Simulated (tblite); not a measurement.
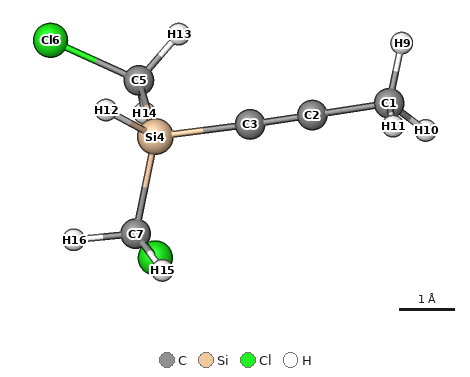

Fig. 1: The starting structure (ball-and-stick view, seen at a tilt; atoms are numbered from 1 in the order of the input). Bond lengths as drawn: C–C 1.20 to 1.50 Å, C–Cl 1.77 to 1.78 Å, C–H 1.08 to 1.14 Å, C–Si 1.83 to 1.86 Å and H–Si 1.49 Å.

## Run report: C5H8Cl2Si, geometry relaxation (part 1 of 2)

The run: geometry relaxation of C5H8Cl2Si. Method and program: GFN2-xTB geometry optimisation, gas phase (tblite 0.8.0).

It belongs to a series of runs on one base structure; here: terminal Cl group replaced by H.

## Input file
```
{"job": {"kind": "relax", "xc": "GFN2-xTB", "basis": "xTB"}, "charge": 0, "multiplicity": 1}
C      3.482100    -0.287600    -0.124900
C      2.003600    -0.170400     0.076700
C      0.826800    -0.086300     0.281900
Si    -0.966900     0.084500     0.581200
C     -1.594300     1.573200    -0.339900
Cl    -2.829500     2.458500     0.574600
C     -1.880100    -1.424300     0.025100
Cl    -2.367400    -1.341500    -1.689600
H      3.971500     0.710200     0.048000
H      3.643300    -0.599900    -1.174900
H      3.856200    -1.016700     0.616200
H     -1.191700     0.299400     2.041700
H     -0.728800     2.270800    -0.455500
H     -2.032900     1.297200    -1.310500
H     -1.335500    -2.337600     0.238000
H     -2.863900    -1.420600     0.600700
```

The first line tells a small driver script what to run in tblite; the rest is the geometry in Å.

Hardware: 1 CPU thread, shared host.

Run as:
```bash
OMP_NUM_THREADS=1 python <driver script> task.json out
```

## Log
```
step      E/eV     max force
  0    -694.47006    2.536
  1    -694.60640    3.756
  2    -694.65697    2.187
  3    -694.71753    0.460
  4    -694.73431    0.382
  5    -694.75987    0.296
  6    -694.76883    0.268
  7    -694.77922    0.196
  8    -694.78241    0.136
  9    -694.78461    0.107
 10    -694.78617    0.093
 11    -694.78754    0.092
 12    -694.78836    0.060
 13    -694.78889    0.051
 14    -694.78934    0.048
 15    -694.78982    0.053
 16    -694.79027    0.050
 17    -694.79072    0.062
 18    -694.79125    0.070
 19    -694.79196    0.075
 20    -694.79277    0.077
 21    -694.79353    0.080
 22    -694.79423    0.056
 23    -694.79498    0.075
 24    -694.79583    0.078
 25    -694.79662    0.059
 26    -694.79726    0.061
 27    -694.79788    0.067
 28    -694.79881    0.112
 29    -694.80046    0.146
 30    -694.80270    0.136
 31    -694.80459    0.096
 32    -694.80612    0.092
 33    -694.80748    0.088
 34    -694.80884    0.112
 35    -694.81034    0.127
 36    -694.81191    0.095
 37    -694.81353    0.093
 38    -694.81554    0.115
 39    -694.81723    0.140
 40    -694.81981    0.112
 41    -694.82117    0.116
 42    -694.82111    0.142
 43    -694.82269    0.084
 44    -694.82327    0.068
 45    -694.82510    0.061
 46    -694.82577    0.077
 47    -694.82699    0.091
 48    -694.82817    0.101
 49    -694.83015    0.130
 50    -694.83163    0.099
 51    -694.83242    0.062
 52    -694.83261    0.075
 53    -694.83309    0.068
 54    -694.83347    0.059
 55    -694.83423    0.042
 56    -694.83455    0.039
 57    -694.83490    0.041
 58    -694.83514    0.041
 59    -694.83551    0.034
 60    -694.83573    0.031
 61    -694.83590    0.033
 62    -694.83610    0.037
 63    -694.83634    0.037
 64    -694.83660    0.034
 65    -694.83689    0.037
 66    -694.83719    0.038
 67    -694.83746    0.034
 68    -694.83770    0.032
 69    -694.83787    0.035
 70    -694.83800    0.035
 71    -694.83814    0.027
 72    -694.83824    0.018
 73    -694.83829    0.018
 74    -694.83834    0.019
 75    -694.83843    0.024
 76    -694.83858    0.037
 77    -694.83879    0.040
 78    -694.83898    0.031
 79    -694.83912    0.029
 80    -694.83925    0.032
 81    -694.83944    0.032
 82    -694.83969    0.038
 83    -694.83992    0.037
 84    -694.84013    0.037
 85    -694.84036    0.033
 86    -694.84066    0.041
 87    -694.84097    0.039
 88    -694.84113    0.025
 89    -694.84119    0.018
 90    -694.84122    0.019
 91    -694.84128    0.020
 92    -694.84141    0.023
 93    -694.84164    0.032
 94    -694.84179    0.029
 95    -694.84191    0.019
 96    -694.84197    0.016
 97    -694.84203    0.012
 98    -694.84207    0.010
 99    -694.84208    0.010
100    -694.84209    0.010
101    -694.84211    0.010
```

## Trajectory as extended XYZ (Å, eV, eV/Å), 30 of the 102 frames kept, from step=0 to step=101
```
16
Properties=species:S:1:pos:R:3:forces:R:3 step=0 energy=-694.47006
C     3.4821   -0.2876   -0.1249   -1.1810   0.5880   0.1640
C     2.0036   -0.1704    0.0767    2.5230  -0.0680  -0.2500
C     0.8268   -0.0863    0.2819   -0.4160   0.0120  -0.0330
Si   -0.9669    0.0845    0.5812    0.6350   0.4070   1.5610
C    -1.5943    1.5732   -0.3399    0.4590   1.0520  -0.7680
Cl   -2.8295    2.4585    0.5746   -0.1630   0.0550   0.0510
C    -1.8801   -1.4243    0.0251   -1.9760  -0.5910   0.5670
Cl   -2.3674   -1.3415   -1.6896    0.1940  -0.2540  -0.0220
H     3.9715    0.7102    0.0480   -0.5140  -0.9580  -0.1590
H     3.6433   -0.5999   -1.1749    0.1200   0.0410   0.7210
H     3.8562   -1.0167    0.6162   -0.0380   0.3220  -0.5930
H    -1.1917    0.2994    2.0417    0.0610  -0.1460  -0.3600
H    -0.7288    2.2708   -0.4555   -0.8310  -0.3360  -0.2710
H    -2.0329    1.2972   -1.3105    0.2600   0.3940   0.2730
H    -1.3355   -2.3376    0.2380   -0.2040  -0.1290  -0.2410
H    -2.8639   -1.4206    0.6007    1.0720  -0.3880  -0.6390
16
Properties=species:S:1:pos:R:3:forces:R:3 step=3 energy=-694.71753
C     3.4595   -0.2770   -0.1222    0.0000  -0.0500  -0.0120
C     2.0349   -0.1672    0.0778    0.1610   0.0890   0.0650
C     0.8484   -0.0888    0.2747   -0.1060  -0.0040  -0.0190
Si   -0.9493    0.0946    0.6197    0.2250  -0.0140   0.0080
C    -1.5849    1.5950   -0.3539    0.0540  -0.0420   0.1750
Cl   -2.8351    2.4609    0.5754   -0.0660   0.0390  -0.0190
C    -1.9186   -1.4362    0.0377    0.0500   0.2000   0.1080
Cl   -2.3602   -1.3516   -1.6893    0.1240  -0.1740   0.0310
H     3.9552    0.6828    0.0434   -0.1240  -0.0730  -0.0100
H     3.6480   -0.5987   -1.1496    0.0950  -0.0500   0.1650
H     3.8547   -1.0044    0.5936    0.0420   0.0530  -0.2180
H    -1.1908    0.2955    2.0388   -0.0070  -0.0220   0.2490
H    -0.7484    2.2711   -0.4698   -0.0840   0.3100  -0.3290
H    -2.0244    1.3119   -1.3054    0.0890   0.2140  -0.0640
H    -1.3476   -2.3405    0.2281   -0.2330  -0.1090  -0.1610
H    -2.8490   -1.4383    0.5895   -0.2180  -0.3670   0.0320
16
Properties=species:S:1:pos:R:3:forces:R:3 step=7 energy=-694.77922
C     3.4602   -0.2787   -0.1238    0.0980  -0.0160  -0.0040
C     2.0441   -0.1555    0.0899    0.0170  -0.0820  -0.0310
C     0.8542   -0.0910    0.2677   -0.0800   0.0110   0.0330
Si   -0.9327    0.1011    0.6412   -0.1930   0.0360  -0.0060
C    -1.5711    1.6083   -0.3439    0.0090   0.1130  -0.0550
Cl   -2.8442    2.4653    0.5716    0.0160  -0.0070  -0.0090
C    -1.9300   -1.4267    0.0574   -0.0480  -0.1270  -0.0210
Cl   -2.3361   -1.3788   -1.6831    0.0450   0.0370   0.0000
H     3.9411    0.6818    0.0431    0.0640   0.0630  -0.0030
H     3.6652   -0.6113   -1.1385   -0.0110   0.0070  -0.0830
H     3.8697   -1.0087    0.5704    0.0550  -0.0420   0.0660
H    -1.1878    0.2887    2.0722    0.0460  -0.0260   0.0050
H    -0.7720    2.3212   -0.5220    0.0060   0.1330   0.0180
H    -2.0065    1.3468   -1.3054   -0.0110  -0.0530   0.0220
H    -1.3865   -2.3552    0.2031    0.0460  -0.0270   0.0750
H    -2.8753   -1.4984    0.5887   -0.0590  -0.0210  -0.0060
16
Properties=species:S:1:pos:R:3:forces:R:3 step=10 energy=-694.78617
C     3.4669   -0.2802   -0.1242   -0.0680  -0.0100   0.0070
C     2.0425   -0.1621    0.0893   -0.0070  -0.0510  -0.0050
C     0.8508   -0.0904    0.2697    0.0070   0.0020   0.0170
Si   -0.9459    0.1045    0.6416    0.0700  -0.0170  -0.0590
C    -1.5677    1.6207   -0.3473    0.0030   0.0080   0.0020
Cl   -2.8447    2.4660    0.5704   -0.0230   0.0280   0.0050
C    -1.9368   -1.4357    0.0597    0.0100   0.0030   0.0180
Cl   -2.3279   -1.3791   -1.6827    0.0250   0.0160  -0.0170
H     3.9454    0.6867    0.0425   -0.0110  -0.0860  -0.0220
H     3.6668   -0.6120   -1.1446   -0.0110   0.0430   0.0610
H     3.8777   -1.0128    0.5732    0.0070   0.0660  -0.0440
H    -1.1828    0.2851    2.0774    0.0190  -0.0150  -0.0230
H    -0.7753    2.3417   -0.5275    0.0000   0.0600   0.0260
H    -2.0051    1.3468   -1.3039   -0.0070  -0.0120  -0.0170
H    -1.3870   -2.3605    0.2078    0.0310  -0.0060   0.0710
H    -2.8845   -1.5097    0.5871   -0.0450  -0.0290  -0.0210
16
Properties=species:S:1:pos:R:3:forces:R:3 step=14 energy=-694.78934
C     3.4620   -0.2826   -0.1238    0.0290  -0.0110  -0.0090
C     2.0399   -0.1723    0.0893    0.0090  -0.0020   0.0100
C     0.8501   -0.0906    0.2726   -0.0110  -0.0160  -0.0080
Si   -0.9450    0.1050    0.6358   -0.0360   0.0130   0.0040
C    -1.5657    1.6283   -0.3486   -0.0180  -0.0040   0.0150
Cl   -2.8481    2.4700    0.5696   -0.0040  -0.0050  -0.0110
C    -1.9392   -1.4396    0.0640    0.0120   0.0130  -0.0060
Cl   -2.3182   -1.3783   -1.6833    0.0400  -0.0200   0.0180
H     3.9447    0.6799    0.0398   -0.0290   0.0330   0.0080
H     3.6659   -0.6078   -1.1425   -0.0140  -0.0180  -0.0360
H     3.8837   -1.0082    0.5701    0.0040  -0.0280   0.0140
H    -1.1766    0.2804    2.0738    0.0130  -0.0050  -0.0270
H    -0.7797    2.3592   -0.5261   -0.0210  -0.0170   0.0190
H    -2.0038    1.3477   -1.3043    0.0160   0.0330   0.0040
H    -1.3844   -2.3619    0.2211   -0.0040   0.0280   0.0260
H    -2.8935   -1.5201    0.5811    0.0140   0.0060  -0.0210
16
Properties=species:S:1:pos:R:3:forces:R:3 step=17 energy=-694.79072
C     3.4615   -0.2857   -0.1250    0.0120  -0.0030  -0.0010
C     2.0388   -0.1782    0.0915    0.0290  -0.0050  -0.0060
C     0.8488   -0.0939    0.2724   -0.0020  -0.0110  -0.0200
Si   -0.9464    0.1066    0.6318   -0.0010   0.0090   0.0000
C    -1.5679    1.6305   -0.3463   -0.0230   0.0230  -0.0080
Cl   -2.8518    2.4720    0.5675   -0.0300  -0.0080   0.0110
C    -1.9377   -1.4377    0.0663   -0.0030  -0.0170  -0.0190
Cl   -2.3054   -1.3819   -1.6815    0.0410  -0.0290  -0.0320
H     3.9383    0.6805    0.0395   -0.0250   0.0040  -0.0030
H     3.6626   -0.6084   -1.1463   -0.0120  -0.0110   0.0150
H     3.8874   -1.0097    0.5698   -0.0080  -0.0080  -0.0220
H    -1.1713    0.2772    2.0668   -0.0060   0.0140   0.0600
H    -0.7856    2.3642   -0.5207    0.0340   0.0000   0.0200
H    -2.0005    1.3546   -1.3046   -0.0110   0.0100  -0.0240
H    -1.3830   -2.3571    0.2338    0.0260  -0.0050   0.0080
H    -2.8953   -1.5240    0.5735   -0.0200   0.0370   0.0210
16
Properties=species:S:1:pos:R:3:forces:R:3 step=21 energy=-694.79353
C     3.4607   -0.2927   -0.1276   -0.0600   0.0070   0.0050
C     2.0387   -0.1923    0.0946   -0.0780  -0.0100  -0.0160
C     0.8469   -0.1042    0.2647   -0.0240   0.0220  -0.0040
Si   -0.9486    0.1128    0.6271    0.0110  -0.0070   0.0400
C    -1.5774    1.6414   -0.3442    0.0440  -0.0180  -0.0040
Cl   -2.8705    2.4730    0.5663   -0.0090  -0.0240  -0.0050
C    -1.9354   -1.4372    0.0677    0.0160   0.0160   0.0260
Cl   -2.2630   -1.4012   -1.6882    0.0310  -0.0410  -0.0080
H     3.9179    0.6828    0.0378    0.0470  -0.0320  -0.0170
H     3.6530   -0.6138   -1.1507    0.0250   0.0100   0.0080
H     3.8940   -1.0161    0.5623    0.0120   0.0130  -0.0090
H    -1.1616    0.2752    2.0685   -0.0050   0.0230  -0.0030
H    -0.7894    2.3739   -0.5019   -0.0030   0.0130   0.0160
H    -1.9969    1.3745   -1.3119   -0.0100   0.0100   0.0160
H    -1.3738   -2.3476    0.2630   -0.0230  -0.0130  -0.0200
H    -2.9023   -1.5195    0.5611    0.0270   0.0320  -0.0250
16
Properties=species:S:1:pos:R:3:forces:R:3 step=24 energy=-694.79583
C     3.4520   -0.2969   -0.1290    0.0410  -0.0160  -0.0220
C     2.0306   -0.2033    0.0933    0.0320   0.0060  -0.0220
C     0.8395   -0.1078    0.2580   -0.0310   0.0260   0.0140
Si   -0.9494    0.1170    0.6305   -0.0760   0.0190  -0.0050
C    -1.5786    1.6467   -0.3426   -0.0110  -0.0030   0.0360
Cl   -2.8856    2.4683    0.5648    0.0400  -0.0450  -0.0220
C    -1.9304   -1.4350    0.0707    0.0260  -0.0050  -0.0410
Cl   -2.2260   -1.4233   -1.6947    0.0280  -0.0100   0.0540
H     3.9099    0.6786    0.0336    0.0160  -0.0110  -0.0030
H     3.6497   -0.6164   -1.1512   -0.0040   0.0060  -0.0300
H     3.8992   -1.0183    0.5541   -0.0340   0.0060   0.0260
H    -1.1564    0.2789    2.0729   -0.0100   0.0260  -0.0090
H    -0.7910    2.3830   -0.4859   -0.0230   0.0100   0.0060
H    -1.9958    1.3906   -1.3151    0.0340  -0.0120   0.0410
H    -1.3711   -2.3438    0.2798   -0.0380  -0.0110   0.0100
H    -2.9043   -1.5093    0.5495    0.0090   0.0130  -0.0330
16
Properties=species:S:1:pos:R:3:forces:R:3 step=28 energy=-694.79881
C     3.4447   -0.3072   -0.1369   -0.0310   0.0130  -0.0070
C     2.0207   -0.2188    0.0874   -0.0100   0.0500  -0.0150
C     0.8296   -0.1081    0.2511    0.0680   0.0220   0.0110
Si   -0.9591    0.1257    0.6315    0.1070  -0.0320   0.0110
C    -1.5828    1.6574   -0.3333    0.0230   0.0020  -0.0130
Cl   -2.9051    2.4544    0.5609   -0.0590   0.0160   0.0530
C    -1.9199   -1.4338    0.0702   -0.0250  -0.0090   0.0440
Cl   -2.1587   -1.4584   -1.6970    0.0140   0.0130  -0.0610
H     3.8983    0.6704    0.0266    0.0010   0.0010  -0.0050
H     3.6420   -0.6201   -1.1613   -0.0010  -0.0200  -0.0060
H     3.8985   -1.0223    0.5483   -0.0480  -0.0210  -0.0010
H    -1.1504    0.2898    2.0754   -0.0340   0.0220  -0.0070
H    -0.8004    2.4018   -0.4577    0.0070   0.0130   0.0050
H    -1.9840    1.4116   -1.3132    0.0240  -0.0420  -0.0230
H    -1.3734   -2.3403    0.3160   -0.0100  -0.0220   0.0320
H    -2.9076   -1.4934    0.5205   -0.0270  -0.0050  -0.0190
16
Properties=species:S:1:pos:R:3:forces:R:3 step=31 energy=-694.80459
C     3.4305   -0.3262   -0.1598   -0.0280   0.0500   0.0250
C     2.0104   -0.2284    0.0661   -0.0540   0.0540  -0.0160
C     0.8244   -0.0955    0.2427    0.0180   0.0120   0.0240
Si   -0.9581    0.1375    0.6385    0.0410  -0.0430   0.0400
C    -1.5874    1.6778   -0.3102    0.0500  -0.0470  -0.0430
Cl   -2.9531    2.4204    0.5649   -0.0500   0.0050   0.0120
C    -1.9015   -1.4358    0.0723   -0.0430   0.0310   0.0760
Cl   -2.0158   -1.5282   -1.7074    0.0310   0.0350  -0.0050
H     3.8777    0.6514    0.0107    0.0760   0.0500  -0.0290
H     3.6265   -0.6340   -1.1861    0.0310  -0.0550   0.0450
H     3.8720   -1.0349    0.5390    0.0070  -0.0700  -0.0660
H    -1.1541    0.3257    2.0819   -0.0220  -0.0330  -0.0560
H    -0.8207    2.4430   -0.4022    0.0110   0.0090   0.0430
H    -1.9449    1.4388   -1.3080   -0.0390  -0.0260  -0.0330
H    -1.3930   -2.3422    0.3942   -0.0140   0.0360   0.0090
H    -2.9204   -1.4604    0.4520   -0.0150  -0.0080  -0.0270
16
Properties=species:S:1:pos:R:3:forces:R:3 step=35 energy=-694.81034
C     3.4254   -0.3249   -0.1702    0.0500  -0.0240  -0.0240
C     2.0062   -0.2105    0.0467    0.0620   0.0330   0.0280
C     0.8252   -0.0788    0.2483   -0.0100  -0.0100   0.0080
Si   -0.9541    0.1366    0.6482   -0.0650   0.0530  -0.0540
C    -1.5829    1.6764   -0.3028   -0.0770   0.0270   0.0160
Cl   -2.9777    2.3941    0.5675    0.0640  -0.0640  -0.0810
C    -1.8985   -1.4326    0.0807   -0.0370  -0.0390  -0.0680
Cl   -1.9427   -1.5493   -1.7086    0.0370   0.0400   0.1150
H     3.8919    0.6471   -0.0046    0.0390  -0.0580  -0.0130
H     3.6268   -0.6518   -1.1895    0.0010   0.0150  -0.0110
H     3.8472   -1.0532    0.5229    0.0100   0.0360  -0.0070
H    -1.1700    0.3423    2.0795   -0.0110  -0.0470   0.0730
H    -0.8290    2.4596   -0.3680   -0.0410  -0.0670  -0.0050
H    -1.9287    1.4368   -1.3066    0.0070   0.0390   0.0330
H    -1.4128   -2.3420    0.4318   -0.0410   0.0650  -0.0010
H    -2.9340   -1.4410    0.4133    0.0110   0.0010  -0.0080
16
Properties=species:S:1:pos:R:3:forces:R:3 step=38 energy=-694.81554
C     3.4233   -0.3317   -0.1841   -0.0420  -0.0150  -0.0120
C     2.0042   -0.2002    0.0375   -0.0440   0.0040   0.0380
C     0.8232   -0.0717    0.2494    0.0410   0.0050  -0.0060
Si   -0.9607    0.1458    0.6497    0.0700  -0.0550   0.0520
C    -1.5920    1.6832   -0.2920    0.0250  -0.0060  -0.0450
Cl   -3.0034    2.3635    0.5567   -0.1110   0.0190   0.0220
C    -1.8977   -1.4286    0.0838   -0.0380   0.0020   0.0190
Cl   -1.8458   -1.5758   -1.6991    0.0090   0.0150   0.0640
H     3.9000    0.6348   -0.0213    0.0600  -0.0480  -0.0060
H     3.6227   -0.6674   -1.1996   -0.0250   0.0350  -0.0710
H     3.8352   -1.0670    0.5051    0.0330   0.0280   0.0610
H    -1.1776    0.3471    2.0850    0.0000  -0.0460   0.0150
H    -0.8470    2.4737   -0.3292    0.0190  -0.0090  -0.0200
H    -1.9109    1.4559   -1.3052   -0.0120   0.0130  -0.0430
H    -1.4319   -2.3288    0.4830   -0.0590   0.0560  -0.0290
H    -2.9493   -1.4238    0.3687    0.0720   0.0010  -0.0380
16
Properties=species:S:1:pos:R:3:forces:R:3 step=42 energy=-694.82111
C     3.4098   -0.3530   -0.2204    0.0650   0.0190   0.0300
C     1.9972   -0.1790    0.0197    0.0410  -0.0570  -0.0090
C     0.8203   -0.0483    0.2515    0.0370   0.0150   0.0150
Si   -0.9609    0.1571    0.6692   -0.0180   0.0670  -0.0120
C    -1.6058    1.6941   -0.2708   -0.0240   0.0360   0.0000
Cl   -3.0879    2.2922    0.5364    0.0430  -0.0250  -0.0650
C    -1.8918   -1.4128    0.0935    0.0140  -0.0350  -0.0160
Cl   -1.6189   -1.6414   -1.6638   -0.0560  -0.0030   0.1310
H     3.9319    0.5900   -0.0617   -0.0140   0.0390  -0.0130
H     3.6032   -0.6917   -1.2389   -0.1060   0.0020   0.0400
H     3.8079   -1.0878    0.4799   -0.0100  -0.0270  -0.0290
H    -1.1961    0.3543    2.1020    0.0290  -0.0350   0.0220
H    -0.8843    2.5083   -0.2451   -0.0470  -0.0030   0.0050
H    -1.8680    1.5009   -1.3087   -0.0020  -0.0290   0.0380
H    -1.4950   -2.2957    0.5924   -0.0590   0.0050  -0.0770
H    -2.9692   -1.3782    0.2534    0.1070   0.0310  -0.0600
16
Properties=species:S:1:pos:R:3:forces:R:3 step=45 energy=-694.82510
C     3.4169   -0.3495   -0.2133   -0.0490   0.0020   0.0020
C     2.0026   -0.1867    0.0250   -0.0130   0.0270   0.0530
C     0.8255   -0.0490    0.2538    0.0070   0.0160   0.0190
Si   -0.9581    0.1603    0.6697    0.0490  -0.0020  -0.0220
C    -1.6064    1.6928   -0.2759   -0.0100   0.0030   0.0130
Cl   -3.0834    2.2989    0.5318    0.0210  -0.0140  -0.0420
C    -1.8887   -1.4102    0.0952   -0.0180  -0.0250  -0.0230
Cl   -1.6500   -1.6310   -1.6611    0.0010   0.0020  -0.0260
H     3.9338    0.5978   -0.0594   -0.0210  -0.0070  -0.0060
H     3.5903   -0.6866   -1.2344   -0.0030  -0.0140   0.0060
H     3.8143   -1.0875    0.4831    0.0340  -0.0110  -0.0310
H    -1.1902    0.3425    2.1046    0.0230  -0.0090   0.0200
H    -0.8816    2.5037   -0.2558   -0.0490   0.0120  -0.0150
H    -1.8758    1.4918   -1.3106    0.0210  -0.0190   0.0370
H    -1.4939   -2.3022    0.5744   -0.0090  -0.0110   0.0060
H    -2.9628   -1.3762    0.2616    0.0170   0.0490   0.0090
16
Properties=species:S:1:pos:R:3:forces:R:3 step=49 energy=-694.83015
C     3.4092   -0.3611   -0.2318    0.0430  -0.0260  -0.0140
C     2.0057   -0.1716    0.0324    0.0290   0.0210   0.0380
C     0.8327   -0.0195    0.2671   -0.0260   0.0160   0.0370
Si   -0.9467    0.1739    0.6878   -0.1040  -0.0700   0.0340
C    -1.6173    1.6978   -0.2577    0.0370  -0.0200  -0.0010
Cl   -3.1409    2.2412    0.4941   -0.0600   0.0070   0.0280
C    -1.8766   -1.3974    0.0982    0.0140   0.0060  -0.0300
Cl   -1.5111   -1.6748   -1.6304   -0.0110  -0.0030   0.0140
H     3.9549    0.5722   -0.0925   -0.0400  -0.0010  -0.0020
H     3.5486   -0.7049   -1.2557    0.0200  -0.0110  -0.0140
H     3.8064   -1.1093    0.4540    0.0270  -0.0040  -0.0220
H    -1.1892    0.3317    2.1273    0.0330   0.0170  -0.0420
H    -0.9262    2.5346   -0.2083    0.0060   0.0430   0.0140
H    -1.8419    1.5032   -1.3027    0.0190  -0.0630  -0.0260
H    -1.5569   -2.2918    0.6306   -0.0120   0.0690  -0.0290
H    -2.9584   -1.3152    0.1762    0.0260   0.0200   0.0140
```

The GFN2-xTB geometry optimisation behind this (16 atoms in its input) needed 0.95 s of wall time on one thread of Arm Neoverse V1, with a peak memory of 0.18 GiB. The machine was shared with other jobs.
